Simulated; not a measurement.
## Molecular dynamics, with input and output: SiNH$_{7}$Cl$_{2}$O (part 2 of 3)

Continued. System: SiNH$_{7}$Cl$_{2}$O. Method: UKS BHLYP-D4/STO-3G. It belongs to a series of runs on one base structure; here: dynamics from the start.

Geometry of the input (Å):
```
Si -0.8628  1.3153  0.4284
H  -0.8799  -0.5516  0.5735
Cl -2.1280  1.2515  -1.1649
Cl -1.6937  1.3947  2.3038
H  -0.3572  2.6924  0.3773
H  1.1419  -0.4720  -0.3956
O  0.9928  0.7959  -0.3175
H  -0.3011  -1.3048  0.3107
N  0.8309  -1.7638  -0.2417
H  1.1498  1.1912  -1.1738
H  1.4238  -2.2702  0.3955
H  0.6835  -2.2787  -1.0957
```

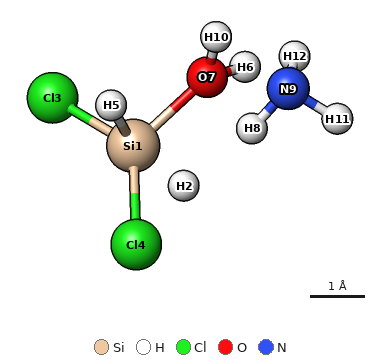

Fig. 1: The geometry at step 118 of the log (ball-and-stick view, seen at a tilt; atoms are numbered from 1 in the order of the input).

### The program's output, continued
```
md step    83: t =    41.50 fs  T =  1823.5 K  F+E_penalty+E_count = -36161.94768477 eV  E_kin = 2.357025 eV  conserved = -36159.59066008 eV  (27 SCF iters, 3 dispersion substeps)
md step    84: t =    42.00 fs  T =  1711.3 K  F+E_penalty+E_count = -36161.80403010 eV  E_kin = 2.211992 eV  conserved = -36159.59203847 eV  (27 SCF iters, 3 dispersion substeps)
md step    85: t =    42.50 fs  T =  1517.9 K  F+E_penalty+E_count = -36161.55249411 eV  E_kin = 1.962040 eV  conserved = -36159.59045416 eV  (27 SCF iters, 3 dispersion substeps)
md step    86: t =    43.00 fs  T =  1268.6 K  F+E_penalty+E_count = -36161.22403030 eV  E_kin = 1.639770 eV  conserved = -36159.58426019 eV  (27 SCF iters, 3 dispersion substeps)
md step    87: t =    43.50 fs  T =  1033.2 K  F+E_penalty+E_count = -36160.91290481 eV  E_kin = 1.335571 eV  conserved = -36159.57733400 eV  (26 SCF iters, 3 dispersion substeps)
md step    88: t =    44.00 fs  T =   886.0 K  F+E_penalty+E_count = -36160.72063422 eV  E_kin = 1.145255 eV  conserved = -36159.57537898 eV  (27 SCF iters, 3 dispersion substeps)
md step    89: t =    44.50 fs  T =   850.3 K  F+E_penalty+E_count = -36160.67774991 eV  E_kin = 1.099064 eV  conserved = -36159.57868573 eV  (28 SCF iters, 3 dispersion substeps)
md step    90: t =    45.00 fs  T =   892.4 K  F+E_penalty+E_count = -36160.73646819 eV  E_kin = 1.153560 eV  conserved = -36159.58290811 eV  (27 SCF iters, 3 dispersion substeps)
md step    91: t =    45.50 fs  T =   962.9 K  F+E_penalty+E_count = -36160.82968445 eV  E_kin = 1.244702 eV  conserved = -36159.58498197 eV  (27 SCF iters, 3 dispersion substeps)
md step    92: t =    46.00 fs  T =  1031.8 K  F+E_penalty+E_count = -36160.91850522 eV  E_kin = 1.333753 eV  conserved = -36159.58475223 eV  (24 SCF iters, 3 dispersion substeps)
md step    93: t =    46.50 fs  T =  1095.7 K  F+E_penalty+E_count = -36160.99966098 eV  E_kin = 1.416304 eV  conserved = -36159.58335740 eV  (28 SCF iters, 3 dispersion substeps)
md step    94: t =    47.00 fs  T =  1167.4 K  F+E_penalty+E_count = -36161.09095416 eV  E_kin = 1.508940 eV  conserved = -36159.58201410 eV  (27 SCF iters, 3 dispersion substeps)
md step    95: t =    47.50 fs  T =  1261.0 K  F+E_penalty+E_count = -36161.21150835 eV  E_kin = 1.629981 eV  conserved = -36159.58152730 eV  (27 SCF iters, 3 dispersion substeps)
md step    96: t =    48.00 fs  T =  1382.0 K  F+E_penalty+E_count = -36161.36870824 eV  E_kin = 1.786375 eV  conserved = -36159.58233371 eV  (26 SCF iters, 3 dispersion substeps)
md step    97: t =    48.50 fs  T =  1522.0 K  F+E_penalty+E_count = -36161.55214025 eV  E_kin = 1.967296 eV  conserved = -36159.58484408 eV  (26 SCF iters, 3 dispersion substeps)
md step    98: t =    49.00 fs  T =  1654.4 K  F+E_penalty+E_count = -36161.72783497 eV  E_kin = 2.138461 eV  conserved = -36159.58937424 eV  (26 SCF iters, 3 dispersion substeps)
md step    99: t =    49.50 fs  T =  1732.7 K  F+E_penalty+E_count = -36161.83500089 eV  E_kin = 2.239703 eV  conserved = -36159.59529821 eV  (26 SCF iters, 3 dispersion substeps)
md step   100: t =    50.00 fs  T =  1701.0 K  F+E_penalty+E_count = -36161.79841337 eV  E_kin = 2.198665 eV  conserved = -36159.59974820 eV  (25 SCF iters, 3 dispersion substeps)
md step   101: t =    50.50 fs  T =  1527.8 K  F+E_penalty+E_count = -36161.57275394 eV  E_kin = 1.974773 eV  conserved = -36159.59798044 eV  (26 SCF iters, 3 dispersion substeps)
md step   102: t =    51.00 fs  T =  1253.9 K  F+E_penalty+E_count = -36161.20851703 eV  E_kin = 1.620758 eV  conserved = -36159.58775924 eV  (26 SCF iters, 3 dispersion substeps)
md step   103: t =    51.50 fs  T =  1005.8 K  F+E_penalty+E_count = -36160.87494519 eV  E_kin = 1.300100 eV  conserved = -36159.57484482 eV  (25 SCF iters, 3 dispersion substeps)
md step   104: t =    52.00 fs  T =   928.8 K  F+E_penalty+E_count = -36160.77043389 eV  E_kin = 1.200614 eV  conserved = -36159.56981986 eV  (25 SCF iters, 3 dispersion substeps)
md step   105: t =    52.50 fs  T =  1079.1 K  F+E_penalty+E_count = -36160.97147984 eV  E_kin = 1.394792 eV  conserved = -36159.57668746 eV  (25 SCF iters, 3 dispersion substeps)
md step   106: t =    53.00 fs  T =  1380.0 K  F+E_penalty+E_count = -36161.37344678 eV  E_kin = 1.783837 eV  conserved = -36159.58961017 eV  (26 SCF iters, 3 dispersion substeps)
md step   107: t =    53.50 fs  T =  1680.3 K  F+E_penalty+E_count = -36161.77200391 eV  E_kin = 2.171932 eV  conserved = -36159.60007214 eV  (26 SCF iters, 3 dispersion substeps)
md step   108: t =    54.00 fs  T =  1847.2 K  F+E_penalty+E_count = -36161.99098120 eV  E_kin = 2.387726 eV  conserved = -36159.60325547 eV  (25 SCF iters, 3 dispersion substeps)
md step   109: t =    54.50 fs  T =  1827.2 K  F+E_penalty+E_count = -36161.96115295 eV  E_kin = 2.361800 eV  conserved = -36159.59935341 eV  (26 SCF iters, 3 dispersion substeps)
md step   110: t =    55.00 fs  T =  1649.9 K  F+E_penalty+E_count = -36161.72418908 eV  E_kin = 2.132600 eV  conserved = -36159.59158949 eV  (26 SCF iters, 3 dispersion substeps)
md step   111: t =    55.50 fs  T =  1394.5 K  F+E_penalty+E_count = -36161.38652628 eV  E_kin = 1.802514 eV  conserved = -36159.58401193 eV  (24 SCF iters, 3 dispersion substeps)
md step   112: t =    56.00 fs  T =  1143.9 K  F+E_penalty+E_count = -36161.05797609 eV  E_kin = 1.478549 eV  conserved = -36159.57942744 eV  (27 SCF iters, 3 dispersion substeps)
md step   113: t =    56.50 fs  T =   952.0 K  F+E_penalty+E_count = -36160.80847933 eV  E_kin = 1.230585 eV  conserved = -36159.57789386 eV  (27 SCF iters, 3 dispersion substeps)
md step   114: t =    57.00 fs  T =   839.5 K  F+E_penalty+E_count = -36160.66317389 eV  E_kin = 1.085178 eV  conserved = -36159.57799586 eV  (28 SCF iters, 3 dispersion substeps)
md step   115: t =    57.50 fs  T =   804.5 K  F+E_penalty+E_count = -36160.61893291 eV  E_kin = 1.039910 eV  conserved = -36159.57902309 eV  (28 SCF iters, 3 dispersion substeps)
md step   116: t =    58.00 fs  T =   831.6 K  F+E_penalty+E_count = -36160.65585356 eV  E_kin = 1.074890 eV  conserved = -36159.58096385 eV  (28 SCF iters, 3 dispersion substeps)
md step   117: t =    58.50 fs  T =   895.2 K  F+E_penalty+E_count = -36160.74063063 eV  E_kin = 1.157108 eV  conserved = -36159.58352284 eV  (27 SCF iters, 3 dispersion substeps)
md step   118: t =    59.00 fs  T =   963.9 K  F+E_penalty+E_count = -36160.83190720 eV  E_kin = 1.245956 eV  conserved = -36159.58595094 eV  (27 SCF iters, 3 dispersion substeps)
md step   119: t =    59.50 fs  T =  1009.8 K  F+E_penalty+E_count = -36160.89245959 eV  E_kin = 1.305284 eV  conserved = -36159.58717609 eV  (27 SCF iters, 3 dispersion substeps)
md step   120: t =    60.00 fs  T =  1021.9 K  F+E_penalty+E_count = -36160.90677772 eV  E_kin = 1.320934 eV  conserved = -36159.58584401 eV  (27 SCF iters, 3 dispersion substeps)
md step   121: t =    60.50 fs  T =  1021.0 K  F+E_penalty+E_count = -36160.90116176 eV  E_kin = 1.319783 eV  conserved = -36159.58137850 eV  (27 SCF iters, 3 dispersion substeps)
md step   122: t =    61.00 fs  T =  1061.6 K  F+E_penalty+E_count = -36160.94828736 eV  E_kin = 1.372204 eV  conserved = -36159.57608290 eV  (27 SCF iters, 3 dispersion substeps)
md step   123: t =    61.50 fs  T =  1201.6 K  F+E_penalty+E_count = -36161.12809885 eV  E_kin = 1.553192 eV  conserved = -36159.57490673 eV  (27 SCF iters, 3 dispersion substeps)
md step   124: t =    62.00 fs  T =  1451.0 K  F+E_penalty+E_count = -36161.45638193 eV  E_kin = 1.875553 eV  conserved = -36159.58082862 eV  (27 SCF iters, 3 dispersion substeps)
md step   125: t =    62.50 fs  T =  1743.6 K  F+E_penalty+E_count = -36161.84511303 eV  E_kin = 2.253785 eV  conserved = -36159.59132842 eV  (26 SCF iters, 3 dispersion substeps)
md step   126: t =    63.00 fs  T =  1963.8 K  F+E_penalty+E_count = -36162.13956061 eV  E_kin = 2.538359 eV  conserved = -36159.60120137 eV  (26 SCF iters, 3 dispersion substeps)
md step   127: t =    63.50 fs  T =  2003.5 K  F+E_penalty+E_count = -36162.19623011 eV  E_kin = 2.589702 eV  conserved = -36159.60652811 eV  (26 SCF iters, 3 dispersion substeps)
md step   128: t =    64.00 fs  T =  1811.8 K  F+E_penalty+E_count = -36161.94655337 eV  E_kin = 2.341904 eV  conserved = -36159.60464894 eV  (26 SCF iters, 3 dispersion substeps)
md step   129: t =    64.50 fs  T =  1427.7 K  F+E_penalty+E_count = -36161.43920432 eV  E_kin = 1.845419 eV  conserved = -36159.59378521 eV  (22 SCF iters, 3 dispersion substeps)
md step   130: t =    65.00 fs  T =   992.2 K  F+E_penalty+E_count = -36160.85924916 eV  E_kin = 1.282573 eV  conserved = -36159.57667621 eV  (26 SCF iters, 3 dispersion substeps)
md step   131: t =    65.50 fs  T =   705.0 K  F+E_penalty+E_count = -36160.47493350 eV  E_kin = 0.911239 eV  conserved = -36159.56369409 eV  (26 SCF iters, 3 dispersion substeps)
md step   132: t =    66.00 fs  T =   709.6 K  F+E_penalty+E_count = -36160.48225081 eV  E_kin = 0.917166 eV  conserved = -36159.56508489 eV  (26 SCF iters, 3 dispersion substeps)
md step   133: t =    66.50 fs  T =   992.6 K  F+E_penalty+E_count = -36160.86164139 eV  E_kin = 1.283037 eV  conserved = -36159.57860488 eV  (26 SCF iters, 3 dispersion substeps)
md step   134: t =    67.00 fs  T =  1404.2 K  F+E_penalty+E_count = -36161.40795743 eV  E_kin = 1.815023 eV  conserved = -36159.59293427 eV  (26 SCF iters, 3 dispersion substeps)
md step   135: t =    67.50 fs  T =  1771.0 K  F+E_penalty+E_count = -36161.88999724 eV  E_kin = 2.289174 eV  conserved = -36159.60082334 eV  (26 SCF iters, 3 dispersion substeps)
md step   136: t =    68.00 fs  T =  1981.4 K  F+E_penalty+E_count = -36162.16364492 eV  E_kin = 2.561150 eV  conserved = -36159.60249485 eV  (26 SCF iters, 3 dispersion substeps)
md step   137: t =    68.50 fs  T =  1997.4 K  F+E_penalty+E_count = -36162.18208129 eV  E_kin = 2.581850 eV  conserved = -36159.60023114 eV  (26 SCF iters, 3 dispersion substeps)
md step   138: t =    69.00 fs  T =  1836.2 K  F+E_penalty+E_count = -36161.96829300 eV  E_kin = 2.373446 eV  conserved = -36159.59484675 eV  (25 SCF iters, 3 dispersion substeps)
md step   139: t =    69.50 fs  T =  1558.5 K  F+E_penalty+E_count = -36161.60117788 eV  E_kin = 2.014531 eV  conserved = -36159.58664725 eV  (27 SCF iters, 3 dispersion substeps)
md step   140: t =    70.00 fs  T =  1258.2 K  F+E_penalty+E_count = -36161.20463240 eV  E_kin = 1.626304 eV  conserved = -36159.57832833 eV  (27 SCF iters, 3 dispersion substeps)
md step   141: t =    70.50 fs  T =  1027.7 K  F+E_penalty+E_count = -36160.90302736 eV  E_kin = 1.328353 eV  conserved = -36159.57467419 eV  (26 SCF iters, 3 dispersion substeps)
md step   142: t =    71.00 fs  T =   908.0 K  F+E_penalty+E_count = -36160.75105307 eV  E_kin = 1.173653 eV  conserved = -36159.57740017 eV  (27 SCF iters, 3 dispersion substeps)
md step   143: t =    71.50 fs  T =   871.0 K  F+E_penalty+E_count = -36160.70840364 eV  E_kin = 1.125872 eV  conserved = -36159.58253190 eV  (27 SCF iters, 3 dispersion substeps)
md step   144: t =    72.00 fs  T =   859.4 K  F+E_penalty+E_count = -36160.69604956 eV  E_kin = 1.110838 eV  conserved = -36159.58521127 eV  (28 SCF iters, 3 dispersion substeps)
md step   145: t =    72.50 fs  T =   839.0 K  F+E_penalty+E_count = -36160.66862656 eV  E_kin = 1.084448 eV  conserved = -36159.58417813 eV  (27 SCF iters, 3 dispersion substeps)
md step   146: t =    73.00 fs  T =   816.3 K  F+E_penalty+E_count = -36160.63631774 eV  E_kin = 1.055199 eV  conserved = -36159.58111845 eV  (25 SCF iters, 3 dispersion substeps)
md step   147: t =    73.50 fs  T =   823.0 K  F+E_penalty+E_count = -36160.64213319 eV  E_kin = 1.063834 eV  conserved = -36159.57829954 eV  (28 SCF iters, 3 dispersion substeps)
md step   148: t =    74.00 fs  T =   890.3 K  F+E_penalty+E_count = -36160.72795589 eV  E_kin = 1.150805 eV  conserved = -36159.57715057 eV  (28 SCF iters, 3 dispersion substeps)
md step   149: t =    74.50 fs  T =  1032.3 K  F+E_penalty+E_count = -36160.91230623 eV  E_kin = 1.334379 eV  conserved = -36159.57792757 eV  (28 SCF iters, 3 dispersion substeps)
these checks for a lower state are left out or cut short: starts, cluster_reference, orbital_swaps, neighbouring_geometries, increment
586 factors; integrals over basis functions are off by at most 2.1e-5 eV
mean field -36160.86839963 eV, -1328.8874029694 hartree, gradient 1.7e-5 eV, S^2 0.000000; 0 other end points of the search recorded, 0 dependent functions left out
the calculation of the forces begins
reference -36160.86856216 eV, -1328.8874089423 hartree; 35, 35 occupied and 9, 9 virtual orbitals, 586 factors
586 factors; integrals over basis functions are off by at most 2.1e-5 eV
mean field evaluation 1184: about -36160.8674 eV, gradient 3.9e-1 eV
mean field -36160.86839963 eV, -1328.8874029694 hartree, gradient 1.7e-5 eV, S^2 0.000000; 1 other end points of the search recorded, 0 dependent functions left out
the calculation of the forces begins
reference -36160.86856216 eV, -1328.8874089423 hartree; 35, 35 occupied and 9, 9 virtual orbitals, 586 factors
md step   150: t =    75.00 fs  T =  1242.1 K  F+E_penalty+E_count = -36161.18576177 eV  E_kin = 1.605511 eV  conserved = -36159.58025095 eV  (24 SCF iters, 3 dispersion substeps)
```

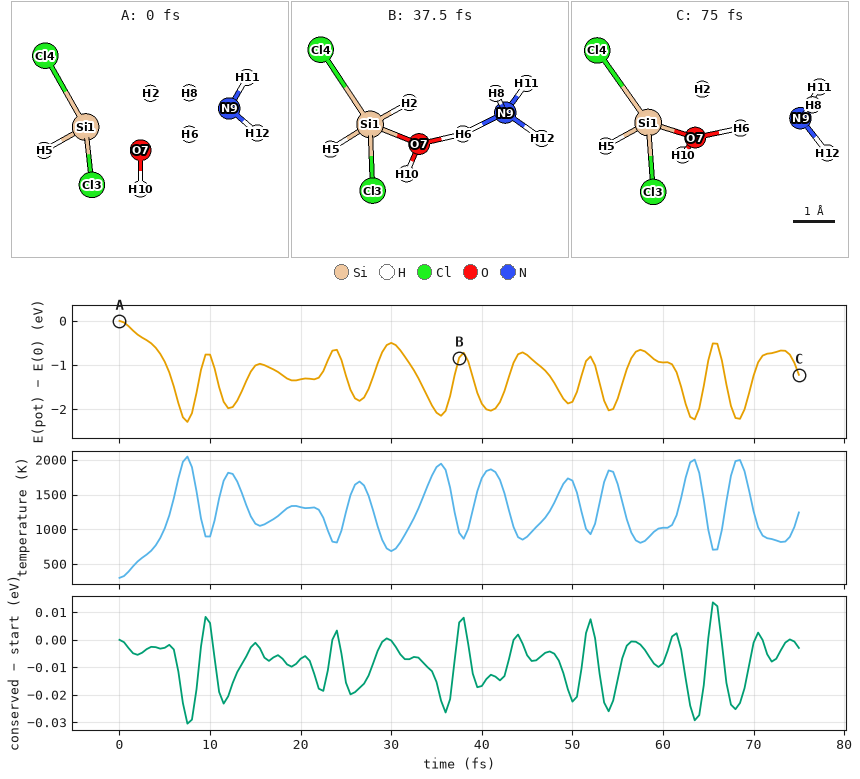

Fig. 2: Frames of the molecular dynamics (ball-and-stick, seen at an oblique angle) above the curves, on which the letters mark them. The trajectory kept here has 151 frames over 75 fs. The temperature starts at 300 K, ranges from 300 to 2047 K and averages 1274 K over the second half. The potential energy ends 1.221 eV below its first value. The conserved quantity stays within 0.044 eV. After an unweighted best fit of the last frame on the first, the root-mean-square displacement is 0.60 Å, and H8 has moved furthest (1.29 Å).

```
Total energy: -36161.18592430 eV, -1328.8990717860 hartree
Atom 0 at    -0.978411     1.176945     0.458629 Å, force    -1.692474    -2.385542     0.654588 eV/Å
Atom 1 at    -1.315876    -0.523496     0.654039 Å, force     0.886213     3.993191    -0.407871 eV/Å
Atom 2 at    -2.111417     1.287201    -1.373087 Å, force    -0.114045     0.163729     0.215621 eV/Å
Atom 3 at    -1.593772     1.596367     2.486243 Å, force    -0.312107    -0.217876     0.268966 eV/Å
Atom 4 at    -0.451313     2.573129     0.413691 Å, force    -0.339814    -1.045841    -0.421272 eV/Å
Atom 5 at     0.930484    -0.398832    -0.214307 Å, force    -1.160718     1.084393    -0.066216 eV/Å
Atom 6 at     0.585055     0.665356    -0.061899 Å, force     1.716377    -3.823478    -0.304778 eV/Å
Atom 7 at     0.289225    -2.543971    -0.470662 Å, force     1.102843     0.808212    -0.514701 eV/Å
Atom 8 at     1.125143    -1.870223    -0.518876 Å, force     4.970346    -1.289957     0.099768 eV/Å
Atom 9 at     1.269439     1.336472    -0.221808 Å, force     0.887516     0.721481    -0.278867 eV/Å
Atom 10 at     1.919851    -2.343742     0.154071 Å, force    -3.088468     1.572823    -1.414030 eV/Å
Atom 11 at     1.725597    -2.035474    -1.465315 Å, force    -2.855668     0.418866     2.168791 eV/Å
Dipole moment:     2.012233    -1.431342    -0.646558 e Å
```

### Trajectory as extended XYZ (Å, eV, eV/Å), 17 of the 151 frames kept, from step=0 to step=150
```
12
Properties=species:S:1:pos:R:3:forces:R:3 step=0 time_fs=0.0 energy=-36159.96508 temperature=300.0
Si   -0.8628    1.3153    0.4284    5.2667  -1.8642  -1.6663
H    -0.8799   -0.5516    0.5735   -0.2346   1.6608   0.1501
Cl   -2.1280    1.2515   -1.1649   -1.2046  -0.0120  -1.2708
Cl   -1.6937    1.3947    2.3038   -0.6926  -0.0562   1.3696
H    -0.3572    2.6924    0.3773   -0.3981  -0.5687   0.0844
H     1.1419   -0.4720   -0.3956   -0.8993   0.0088   0.3114
O     0.9928    0.7959   -0.3175   -2.6397  -3.2627   4.1301
H    -0.3011   -1.3048    0.3107    2.3301  -0.7772  -1.1303
N     0.8309   -1.7638   -0.2417   -2.4196   5.6818   1.0921
H     1.1498    1.1912   -1.1738    0.1249   1.3733  -2.7602
H     1.4238   -2.2702    0.3955    0.9172  -1.0961   0.9248
H     0.6835   -2.2787   -1.0957   -0.1505  -1.0876  -1.2348
12
Properties=species:S:1:pos:R:3:forces:R:3 step=9 time_fs=4.5 energy=-36160.71076 temperature=874.4
Si   -0.8534    1.3122    0.4258    3.7155  -4.5178  -1.0785
H    -0.9125   -0.4793    0.5603    0.1197   3.3600   0.0453
Cl   -2.1349    1.2489   -1.1862   -0.9510   0.3676  -1.0747
Cl   -1.6854    1.3931    2.3182   -0.7147   0.4981   1.3337
H    -0.3020    2.6536    0.3515   -0.4100  -0.1421   0.1632
H     1.0400   -0.4345   -0.3861    0.3374   2.4362  -0.2568
O     0.9834    0.7943   -0.2947   -1.4799  -0.9393  -1.3707
H    -0.0963   -1.5022    0.2308   -1.7402  -0.4678   0.5350
N     0.8009   -1.7285   -0.2322    4.0469  -2.7945  -1.7158
H     1.1471    1.2913   -1.2201   -0.4788  -1.6737   2.3431
H     1.4559   -2.3506    0.3667   -1.2709   1.9290  -0.0387
H     0.7796   -2.3985   -1.0878   -1.1740   1.9442   1.1149
12
Properties=species:S:1:pos:R:3:forces:R:3 step=19 time_fs=9.5 energy=-36160.72745 temperature=896.2
Si   -0.8149    1.2803    0.4146    1.0017   8.5324  -1.0241
H    -0.9101    0.1020    0.5607   -0.0886 -10.6468   1.0241
Cl   -2.1484    1.2482   -1.2166   -0.2969   0.4775  -0.5491
Cl   -1.6805    1.3944    2.3425   -0.5441   0.8903   0.9065
H    -0.3095    2.5986    0.3515    0.2260   0.5691  -0.0436
H     0.9714   -0.1319   -0.4232    0.3683  -6.8297  -0.6165
O     0.9486    0.7822   -0.2671   -1.5093   5.7756   3.0391
H    -0.2096   -1.8044    0.2503    3.3732   0.6200  -1.5744
N     0.8139   -1.7034   -0.2414   -5.0952   1.4006   1.8646
H     1.1055    1.2228   -1.0943    0.8238   1.3402  -2.4598
H     1.3901   -2.1949    0.4286    1.3775  -0.9660   0.7944
H     0.6801   -2.3073   -1.0436    0.3636  -1.1633  -1.3612
```

The BHLYP-D4/STO-3G dynamics run behind this (12 atoms in its input) took 10 min of wall time on one thread of Intel Xeon Platinum 8275CL (Skylake/Cascade Lake), with a peak memory of 0.19 GiB. Command: `dft run input.yaml --threads 1 --pin off --max-ram 2048MiB --backend cpu --events-out ev --progress --plain --runs-dir out`. The host was shared, and the program was a development build.
